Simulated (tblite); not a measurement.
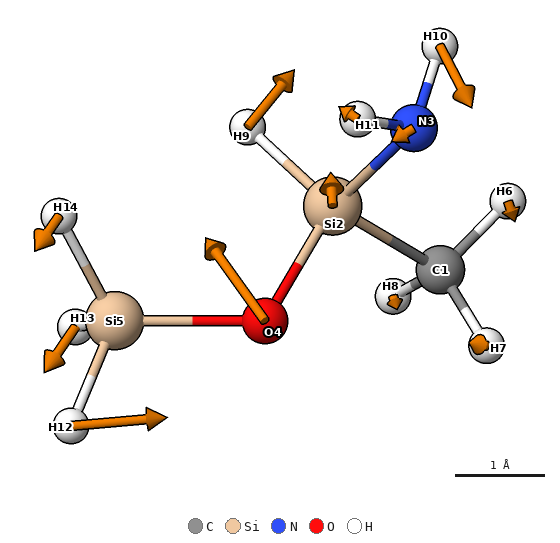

A relaxation of CH₉NOSi₂. The starting structure is drawn; orange arrows show the displacements, at their true length. The two geometries are superimposed by the best rigid fit.

A ball-and-stick model, seen from a free direction.

Method: GFN2-xTB geometry optimisation, gas phase in tblite. 

### What did the optimiser do to the structure, and how much energy did it gain?

The energy falls by 74.0 kJ/mol in 100 geometry steps. O4 moves most after the best rigid fit: 1.42 Å. By element the largest moves are O 1.42 Å, H 1.11 Å, Si 0.47 Å, N 0.32 Å, C 0.04 Å. Some distances before and after: Si2–Si5 2.860 → 3.185 Å, O4–Si5 1.711 → 1.613 Å, Si2–O4 1.710 → 1.624 Å, Si2–N3 1.785 → 1.724 Å. Among the angles between lasting bonds that change: Si2–O4–Si5 113.5° → 159.4°, Si2–N3–H11 106.4° → 118.5°, O4–Si2–H9 112.8° → 102.0°. Among other motions, groups turn about O4–Si5 by about 165°, Si2–O4 by about 165°, C1–Si2 by about 25°. The run took 0.55 s on 1 thread of Arm Neoverse V1 (shared host).
